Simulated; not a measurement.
Run report: WH₅F, geometry relaxation

System: WH₅F.
Method: RKS PBE-D4/def2-SVP.

It belongs to a series of runs on one base structure; here: end point B relaxed. Figures and captions count atoms from 1; the log counts them from 0 in places.

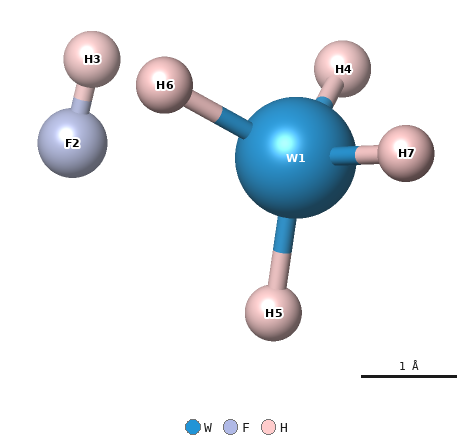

**Figure 1.** The input geometry (ball-and-stick view, seen at an oblique angle; atoms are numbered from 1 in the order of the input). Sticks mark near contacts.

Input file:
```yaml
crystal:
  periodic: [false, false, false]
  atoms:
    - { symbol: W, position_ang: [-0.307584, 0.043037, -0.567618] }
    - { symbol: F, position_ang: [0.831865, -0.13585, 2.243496] }
    - { symbol: H, position_ang: [1.562297, -0.026354, 1.672375] }
    - { symbol: H, position_ang: [0.547321, 1.488767, -0.267484] }
    - { symbol: H, position_ang: [-1.708051, -0.057959, 0.403522] }
    - { symbol: H, position_ang: [0.801885, -1.237175, -0.341473] }
    - { symbol: H, position_ang: [-0.788133, -0.074466, -2.203319] }
basis:
  gaussian: { orbitals: def2-SVP }
hamiltonian:
  xc: pbe
  dispersion: d4
relax:
  f_tol: 0.03
  max_steps: 50
```

Hardware: 1 thread of Arm Neoverse V2, 24 GiB of memory available, shared host.

Run as:
```bash
dft run input.yaml --threads 1 --pin off --max-ram 2048MiB --backend cpu --events-out ev --progress --plain --runs-dir out
```

What the program printed:
```
The last accepted step is kept in [file] (removed where the run ends without a failure and the disk answers)
Engine: dft, aarch64-unknown-linux-gnu
Functional definition: PBE
  parameter kappa = 0.804
  parameter beta = 0.06672455060314922
  exchange = pbe_x(kappa = kappa, mu = beta*pi^2/3)
  correlation = pbe_c(beta = beta)
745 factors; their error is unknown
mean field evaluation 1: about -4613.0006 eV, gradient 3.2e1 eV
mean field evaluation 2: about -4609.8765 eV, gradient 5.5e1 eV
mean field evaluation 4: about -4614.7594 eV, gradient 1.1e1 eV
mean field evaluation 8: about -4614.7672 eV, gradient 8.0e0 eV
mean field evaluation 16: about -4615.1768 eV, gradient 3.1e-3 eV
mean field evaluation 32: about -4614.4719 eV, gradient 1.2e1 eV
mean field -4615.17655313 eV, -169.6046100487 hartree, gradient 8.8e-6 eV, S^2 0.000000; 4 other end points of the search recorded, 0 dependent functions left out
the calculation of the forces begins
reference -4615.17660958 eV, -169.6046121231 hartree; 14, 14 occupied and 57, 57 virtual orbitals, 745 factors
relax step   1: F+E_penalty+E_count = -4615.27661290 eV  Δ(F+E_penalty+E_count) = +0.000e0 eV  max|allowed force component| = 4.588e-1 eV/Å  Δτ_max = 0.0000 Å  (185 SCF iters, accepted)
these checks for a lower state are left out or cut short: starts, cluster_reference, orbital_swaps, neighbouring_geometries, increment
745 factors; their error is unknown
mean field evaluation 64: about -4615.2809 eV, gradient 7.6e-6 eV
mean field -4615.28085936 eV, -169.6084432317 hartree, gradient 1.6e-5 eV, S^2 0.000000; 1 other end points of the search recorded, 0 dependent functions left out
[... from here on the field's lines of each further geometry are left out, up to the last ...]
relax step   2: F+E_penalty+E_count = -4615.38366149 eV  Δ(F+E_penalty+E_count) = -1.070e-1 eV  max|allowed force component| = 3.813e-1 eV/Å  Δτ_max = 0.1950 Å  (90 SCF iters, accepted)
relax step   3: F+E_penalty+E_count = -4615.47068913 eV  Δ(F+E_penalty+E_count) = -8.703e-2 eV  max|allowed force component| = 5.512e-1 eV/Å  Δτ_max = 0.1952 Å  (76 SCF iters, accepted)
relax step   4: F+E_penalty+E_count = -4615.54357296 eV  Δ(F+E_penalty+E_count) = -7.288e-2 eV  max|allowed force component| = 2.341e-1 eV/Å  Δτ_max = 0.1951 Å  (41 SCF iters, accepted)
relax step   5: F+E_penalty+E_count = -4615.62548452 eV  Δ(F+E_penalty+E_count) = -8.191e-2 eV  max|allowed force component| = 3.645e-1 eV/Å  Δτ_max = 0.1900 Å  (39 SCF iters, accepted)
relax step   6: F+E_penalty+E_count = -4615.73150021 eV  Δ(F+E_penalty+E_count) = -1.060e-1 eV  max|allowed force component| = 5.450e-1 eV/Å  Δτ_max = 0.1951 Å  (36 SCF iters, accepted)
relax step   7: F+E_penalty+E_count = -4615.86487201 eV  Δ(F+E_penalty+E_count) = -1.334e-1 eV  max|allowed force component| = 1.277e0 eV/Å  Δτ_max = 0.1985 Å  (38 SCF iters, accepted)
relax step   8: F+E_penalty+E_count = -4616.23204629 eV  Δ(F+E_penalty+E_count) = -3.672e-1 eV  max|allowed force component| = 3.099e0 eV/Å  Δτ_max = 0.1945 Å  (42 SCF iters, accepted)
relax step   9: F+E_penalty+E_count = -4616.87102948 eV  Δ(F+E_penalty+E_count) = -6.390e-1 eV  max|allowed force component| = 2.884e0 eV/Å  Δτ_max = 0.1948 Å  (43 SCF iters, accepted)
relax step  10: F+E_penalty+E_count = -4617.38088773 eV  Δ(F+E_penalty+E_count) = -5.099e-1 eV  max|allowed force component| = 7.855e-1 eV/Å  Δτ_max = 0.1943 Å  (45 SCF iters, accepted)
relax step  11: F+E_penalty+E_count = -4617.50992614 eV  Δ(F+E_penalty+E_count) = -1.290e-1 eV  max|allowed force component| = 5.364e-1 eV/Å  Δτ_max = 0.2000 Å  (37 SCF iters, accepted)
relax step  12: F+E_penalty+E_count = -4617.36869406 eV  Δ(F+E_penalty+E_count) = +1.412e-1 eV  max|allowed force component| = 1.776e0 eV/Å  Δτ_max = 0.1960 Å  (36 SCF iters, rejected (line search))
relax step  13: F+E_penalty+E_count = -4617.58464117 eV  Δ(F+E_penalty+E_count) = -7.472e-2 eV  max|allowed force component| = 3.592e-1 eV/Å  Δτ_max = 0.0846 Å  (38 SCF iters, accepted)
relax step  14: F+E_penalty+E_count = -4617.61776448 eV  Δ(F+E_penalty+E_count) = -3.312e-2 eV  max|allowed force component| = 6.080e-1 eV/Å  Δτ_max = 0.0966 Å  (39 SCF iters, accepted)
relax step  15: F+E_penalty+E_count = -4617.64713815 eV  Δ(F+E_penalty+E_count) = -2.937e-2 eV  max|allowed force component| = 1.742e-1 eV/Å  Δτ_max = 0.1151 Å  (38 SCF iters, accepted)
relax step  16: F+E_penalty+E_count = -4617.65547317 eV  Δ(F+E_penalty+E_count) = -8.335e-3 eV  max|allowed force component| = 7.133e-2 eV/Å  Δτ_max = 0.0341 Å  (33 SCF iters, accepted)
relax step  17: F+E_penalty+E_count = -4617.65659861 eV  Δ(F+E_penalty+E_count) = -1.125e-3 eV  max|allowed force component| = 5.356e-2 eV/Å  Δτ_max = 0.0181 Å  (32 SCF iters, accepted)
relax step  18: F+E_penalty+E_count = -4617.65716614 eV  Δ(F+E_penalty+E_count) = -5.675e-4 eV  max|allowed force component| = 6.958e-2 eV/Å  Δτ_max = 0.0157 Å  (32 SCF iters, accepted)
relax step  19: F+E_penalty+E_count = -4617.65869870 eV  Δ(F+E_penalty+E_count) = -1.533e-3 eV  max|allowed force component| = 4.918e-2 eV/Å  Δτ_max = 0.0394 Å  (32 SCF iters, accepted)
relax step  20: F+E_penalty+E_count = -4617.66524394 eV  Δ(F+E_penalty+E_count) = -6.545e-3 eV  max|allowed force component| = 1.727e-1 eV/Å  Δτ_max = 0.0585 Å  (39 SCF iters, accepted)
relax step  21: F+E_penalty+E_count = -4617.73199717 eV  Δ(F+E_penalty+E_count) = -6.675e-2 eV  max|allowed force component| = 5.304e-1 eV/Å  Δτ_max = 0.1465 Å  (42 SCF iters, accepted)
relax step  22: F+E_penalty+E_count = -4617.99322447 eV  Δ(F+E_penalty+E_count) = -2.612e-1 eV  max|allowed force component| = 8.325e-1 eV/Å  Δτ_max = 0.1943 Å  (42 SCF iters, accepted)
relax step  23: F+E_penalty+E_count = -4618.46734145 eV  Δ(F+E_penalty+E_count) = -4.741e-1 eV  max|allowed force component| = 9.819e-1 eV/Å  Δτ_max = 0.1948 Å  (36 SCF iters, accepted)
relax step  24: F+E_penalty+E_count = -4618.95541022 eV  Δ(F+E_penalty+E_count) = -4.881e-1 eV  max|allowed force component| = 9.451e-1 eV/Å  Δτ_max = 0.1951 Å  (35 SCF iters, accepted)
relax step  25: F+E_penalty+E_count = -4619.38802684 eV  Δ(F+E_penalty+E_count) = -4.326e-1 eV  max|allowed force component| = 4.982e-1 eV/Å  Δτ_max = 0.1952 Å  (35 SCF iters, accepted)
relax step  26: F+E_penalty+E_count = -4619.59938891 eV  Δ(F+E_penalty+E_count) = -2.114e-1 eV  max|allowed force component| = 8.686e-1 eV/Å  Δτ_max = 0.1999 Å  (35 SCF iters, accepted)
relax step  27: F+E_penalty+E_count = -4619.64693358 eV  Δ(F+E_penalty+E_count) = -4.754e-2 eV  max|allowed force component| = 1.407e-1 eV/Å  Δτ_max = 0.0819 Å  (36 SCF iters, accepted)
the calculation of the forces begins
reference -4619.53858575 eV, -169.7649117906 hartree; 14, 14 occupied and 57, 57 virtual orbitals, 745 factors
relax step  28: F+E_penalty+E_count = -4619.64890598 eV  Δ(F+E_penalty+E_count) = -1.972e-3 eV  max|allowed force component| = 1.123e-2 eV/Å  Δτ_max = 0.0256 Å  (30 SCF iters, accepted)
```

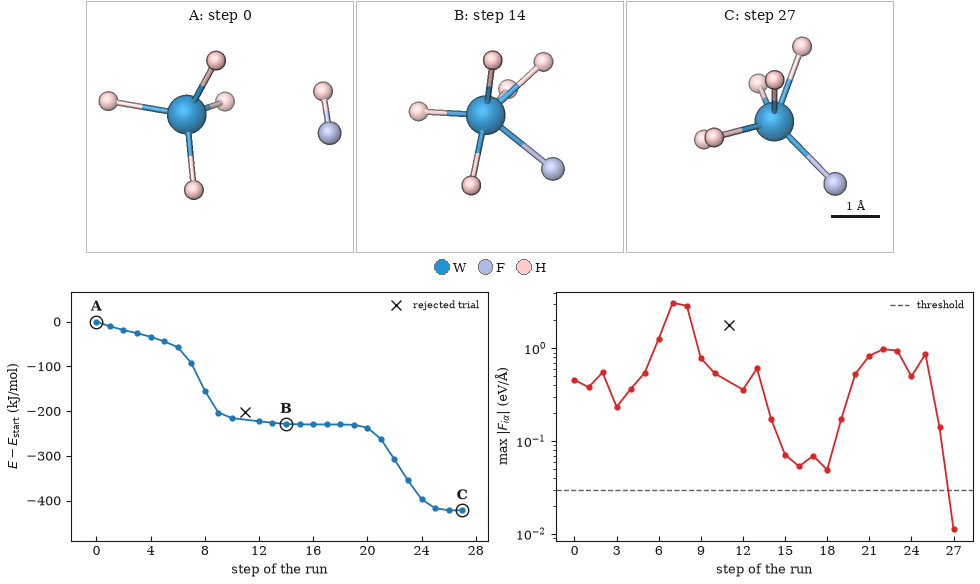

**Figure 2.** Frames of the relaxation (ball-and-stick view, seen at a tilt) above the curves, on which the letters mark them (the first geometry is step 0 here and step 1 in the log).

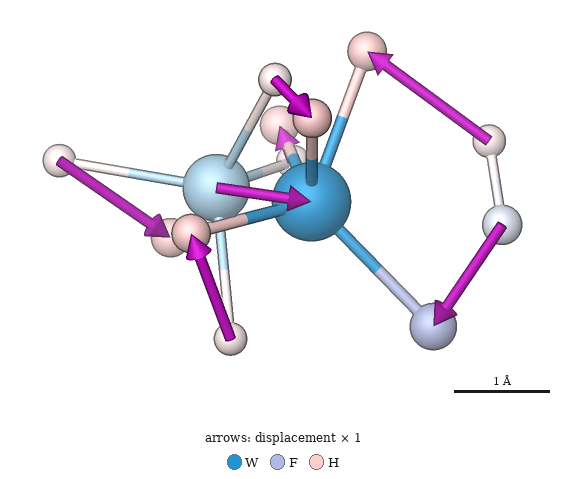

**Figure 3.** Start (faint) and end (solid) with the displacements as pink arrows, at true length (ball-and-stick view, seen at a tilt). The two geometries are laid on each other by the best rigid fit. H3 moves most after the best rigid fit: 1.60 Å. Largest moves by element: H 1.60 Å, F 1.32 Å, W 1.01 Å. Distances before and after: F2–H3 0.934 → 2.979 Å, W1–H3 2.919 → 1.691 Å, W1–F2 3.039 → 1.840 Å, W1–H4 1.706 → 1.691 Å. New bonds form: W1–F2 (3.04 → 1.84 Å), W1–H3 (2.92 → 1.69 Å). Bonds break: F2–H3 (0.93 → 2.98 Å). Among the angles that change: H4–W1–H5 111.2° → 64.3°, H5–W1–H7 108.0° → 64.3°, H6–W1–H7 104.9° → 64.4°. The energy falls by 421.9 kJ/mol in 27 geometry steps. Largest force component: 0.46 eV/Å at the start, 0.011 eV/Å at the end. The line search rejected the trial step at point 11 (counted from 0) and went back. (Atoms are counted from 1 in the order of the input.)

```
745 factors; their error is unknown
mean field -4619.53852813 eV, -169.7649096729 hartree, gradient 1.6e-5 eV, S^2 0.000000; 1 other end points of the search recorded, 0 dependent functions left out
the calculation of the forces begins
reference -4619.53858575 eV, -169.7649117906 hartree; 14, 14 occupied and 57, 57 virtual orbitals, 745 factors
Total energy: -4619.64896360 eV, -169.7689681018 hartree
Atom 0 at     0.099950    -0.115333     0.351177 Å, force    -0.006955     0.000655     0.011073 eV/Å
Atom 1 at    -0.157133    -0.968125     1.960965 Å, force     0.002169     0.005148    -0.011233 eV/Å
Atom 2 at     1.645254     0.533434     0.124195 Å, force    -0.001638    -0.000036    -0.000043 eV/Å
Atom 3 at     0.205539     1.570115     0.442619 Å, force     0.004999    -0.001830     0.003126 eV/Å
Atom 4 at    -1.241527     0.736368    -0.227590 Å, force     0.000643    -0.001733    -0.003072 eV/Å
Atom 5 at     1.085969    -0.942373    -0.745994 Å, force    -0.000918     0.001747    -0.002487 eV/Å
Atom 6 at    -0.698450    -0.814086    -0.965873 Å, force     0.001701    -0.003951     0.002636 eV/Å
Dipole moment:    -0.011711    -0.037347     0.070966 e Å
```

Trajectory as extended XYZ (Å, eV, eV/Å), 14 of the 28 frames kept, from step=1 to step=28:
```
7
Properties=species:S:1:pos:R:3:forces:R:3 step=1 energy=-4615.27661
W    -0.3076    0.0430   -0.5676    0.0463  -0.0612   0.4467
F     0.8319   -0.1358    2.2435   -0.4588  -0.0104  -0.0665
H     1.5623   -0.0264    1.6724    0.2944   0.0555  -0.3324
H     0.5473    1.4888   -0.2675    0.0102  -0.0408   0.0399
H    -1.7081   -0.0580    0.4035    0.0331   0.0431  -0.0229
H     0.8019   -1.2372   -0.3415    0.0157   0.0351  -0.0557
H    -0.7881   -0.0745   -2.2033    0.0592  -0.0213  -0.0091
7
Properties=species:S:1:pos:R:3:forces:R:3 step=3 energy=-4615.47069
W    -0.2515    0.0448   -0.4112   -0.0561   0.1705  -0.0327
F     0.6303   -0.1276    1.9110    0.3717   0.0203  -0.1573
H     1.4951    0.0030    1.5167   -0.5512  -0.0297   0.0451
H     0.6113    1.4937   -0.1875    0.1026   0.0444   0.0209
H    -1.6851   -0.0564    0.4995    0.0168  -0.0487   0.1108
H     0.8505   -1.2572   -0.3212    0.0235  -0.0538  -0.0680
H    -0.7110   -0.1002   -2.0677    0.0928  -0.1029   0.0812
7
Properties=species:S:1:pos:R:3:forces:R:3 step=5 energy=-4615.62548
W    -0.2551    0.1261   -0.3099    0.3066  -0.0519   0.0519
F     0.5957   -0.2330    1.8739    0.1709   0.0420  -0.2213
H     1.2809    0.0926    1.2130   -0.3645  -0.0617  -0.0567
H     0.7125    1.5226   -0.1213   -0.0681   0.0304   0.0646
H    -1.6635   -0.0620    0.6298   -0.0153   0.0485   0.0344
H     0.7980   -1.2192   -0.3584   -0.1378   0.0767  -0.0665
H    -0.5287   -0.2270   -1.9877    0.1083  -0.0839   0.1935
7
Properties=species:S:1:pos:R:3:forces:R:3 step=7 energy=-4615.86487
W    -0.2012    0.2155   -0.1792   -0.0341  -0.4511  -0.1513
F     0.5368   -0.4308    1.7633   -0.9827  -0.6355   0.9263
H     1.1074    0.1174    0.9173    1.2766   0.5711  -0.7752
H     0.6814    1.6847   -0.1060   -0.1690   0.0244  -0.1084
H    -1.6263    0.0189    0.7372   -0.0252   0.1370  -0.0260
H     0.7132   -1.1889   -0.4080    0.0285   0.2094  -0.0010
H    -0.2715   -0.4169   -1.7851   -0.0941   0.1447   0.1356
7
Properties=species:S:1:pos:R:3:forces:R:3 step=9 energy=-4616.87103
W    -0.1337    0.1878   -0.0363   -1.2214  -0.2287  -0.4081
F     0.2662   -0.6890    1.7332   -1.1858  -0.2734  -0.2575
H     1.2416    0.2067    0.6246    2.8844   0.7501   0.4033
H     0.5605    1.7772   -0.1734   -0.2230  -0.3300  -0.0632
H    -1.6074    0.1676    0.8238   -0.0537  -0.0245   0.1459
H     0.7803   -1.1526   -0.4178    0.2756  -0.0292   0.2657
H    -0.1679   -0.4977   -1.6147   -0.4760   0.1357  -0.0862
7
Properties=species:S:1:pos:R:3:forces:R:3 step=11 energy=-4617.50993
W    -0.0257    0.1170    0.0259   -0.5364   0.2829   0.5124
F     0.0105   -0.8589    1.6724    0.2683   0.0756  -0.4635
H     1.5552    0.3662    0.6091    0.0597  -0.1868  -0.1572
H     0.4093    1.7618   -0.2140    0.2285   0.0487   0.0788
H    -1.5732    0.2896    0.7616   -0.3216   0.0377  -0.0040
H     0.9550   -1.2070   -0.3754    0.2375  -0.0320   0.1685
H    -0.3916   -0.4686   -1.5401    0.0639  -0.2259  -0.1351
7
Properties=species:S:1:pos:R:3:forces:R:3 step=13 energy=-4617.58464
W    -0.0627    0.1349    0.0334    0.2034   0.1158  -0.3592
F     0.0245   -0.8873    1.6180   -0.0579   0.0536   0.1559
H     1.5606    0.3319    0.5391   -0.1272  -0.1538  -0.0881
H     0.4348    1.7745   -0.1803    0.0160  -0.0589   0.1701
H    -1.6325    0.3186    0.7744   -0.1043  -0.0130   0.0505
H     0.9889   -1.1557   -0.3172    0.1413   0.1297  -0.0214
H    -0.3740   -0.5169   -1.5279   -0.0711  -0.0733   0.0922
7
Properties=species:S:1:pos:R:3:forces:R:3 step=16 energy=-4617.65547
W    -0.0679    0.1388    0.0265   -0.0072  -0.0349   0.0354
F    -0.0223   -0.8198    1.6224   -0.0212   0.0317  -0.0713
H     1.6112    0.1791    0.4078    0.0185  -0.0044  -0.0121
H     0.4349    1.7761   -0.0373   -0.0208  -0.0183  -0.0149
H    -1.6940    0.3558    0.6942   -0.0072   0.0019   0.0008
H     1.1568   -1.0252   -0.3064    0.0173  -0.0134  -0.0055
H    -0.4792   -0.6048   -1.4678    0.0207   0.0374   0.0675
7
Properties=species:S:1:pos:R:3:forces:R:3 step=18 energy=-4617.65717
W    -0.0656    0.1361    0.0350   -0.0396  -0.0266   0.0696
F    -0.0328   -0.8230    1.6209    0.0089   0.0096  -0.0165
H     1.6287    0.1572    0.3898    0.0036   0.0010  -0.0076
H     0.4164    1.7768   -0.0289    0.0155   0.0148  -0.0059
H    -1.7024    0.3727    0.6785   -0.0064   0.0085  -0.0088
H     1.1822   -1.0115   -0.3095    0.0157  -0.0015  -0.0058
H    -0.4870   -0.6083   -1.4463    0.0023  -0.0058  -0.0250
7
Properties=species:S:1:pos:R:3:forces:R:3 step=20 energy=-4617.66524
W    -0.0704    0.1216    0.0641   -0.1619  -0.0025   0.1727
F    -0.0507   -0.8277    1.6325    0.0165  -0.0139   0.0338
H     1.6674    0.0980    0.3241    0.0211  -0.0211  -0.0560
H     0.3872    1.7686    0.0096    0.0107  -0.0088  -0.0056
H    -1.7399    0.4243    0.6272    0.0651   0.0208  -0.0865
H     1.2620   -0.9584   -0.3152    0.0519   0.0308  -0.0104
H    -0.5160   -0.6264   -1.4027   -0.0034  -0.0052  -0.0480
7
Properties=species:S:1:pos:R:3:forces:R:3 step=22 energy=-4617.99322
W    -0.0711    0.0485    0.2039   -0.0919  -0.4079   0.4285
F    -0.1691   -0.8605    1.7478   -0.0358  -0.2941   0.6416
H     1.8117    0.0059    0.0935   -0.4222   0.2545  -0.2539
H     0.3070    1.7061    0.1585    0.0358   0.0580   0.0566
H    -1.8034    0.5971    0.3715    0.8325   0.1038  -0.6315
H     1.4809   -0.8062   -0.4117   -0.3372   0.3083  -0.1889
H    -0.6165   -0.6910   -1.2240    0.0188  -0.0226  -0.0525
7
Properties=species:S:1:pos:R:3:forces:R:3 step=24 energy=-4618.95541
W    -0.0066   -0.0690    0.3600    0.9451  -0.2271  -0.6313
F    -0.2472   -0.9394    1.9526   -0.0392   0.0084   0.1284
H     1.6955    0.2266   -0.0245   -0.5280   0.5647   0.3040
H     0.3214    1.6148    0.2781   -0.1525  -0.2201   0.3016
H    -1.5666    0.6788    0.0741    0.6890   0.0024  -0.4260
H     1.3193   -0.7683   -0.5827   -0.8343  -0.0962  -0.1082
H    -0.5761   -0.7436   -1.1180   -0.0801  -0.0321   0.4316
7
Properties=species:S:1:pos:R:3:forces:R:3 step=26 energy=-4619.59939
W     0.1150   -0.1337    0.3721   -0.8686   0.6641  -0.3919
F    -0.2271   -0.9644    1.9931    0.2755   0.0887  -0.3088
H     1.6383    0.5402    0.0851    0.0970  -0.0749   0.1695
H     0.2495    1.5680    0.4137   -0.0852  -0.2619   0.1121
H    -1.2799    0.7275   -0.1812    0.5135  -0.2883   0.1173
H     1.0898   -0.9316   -0.7479    0.0855  -0.1396   0.0425
H    -0.6461   -0.8061   -0.9953   -0.0177   0.0118   0.2593
7
Properties=species:S:1:pos:R:3:forces:R:3 step=28 energy=-4619.64891
W     0.0999   -0.1153    0.3512   -0.0070   0.0007   0.0111
F    -0.1571   -0.9681    1.9610    0.0022   0.0051  -0.0112
H     1.6453    0.5334    0.1242   -0.0016   0.0000   0.0000
H     0.2055    1.5701    0.4426    0.0050  -0.0018   0.0031
H    -1.2415    0.7364   -0.2276    0.0006  -0.0017  -0.0031
H     1.0860   -0.9424   -0.7460   -0.0009   0.0017  -0.0025
H    -0.6985   -0.8141   -0.9659    0.0017  -0.0040   0.0026
```

Results in brief:

```json
{"quantity": "outcome", "value": "converged"}
{"quantity": "total energy", "value": "−4619.6490 eV"}
{"quantity": "mean-field energy", "value": "−4619.5386 eV"}
{"quantity": "largest force (length of the vector) at the end", "value": "0.013 eV/Å"}
{"quantity": "wall time", "value": "58 s"}
{"quantity": "peak memory", "value": "0.13 GiB"}
```
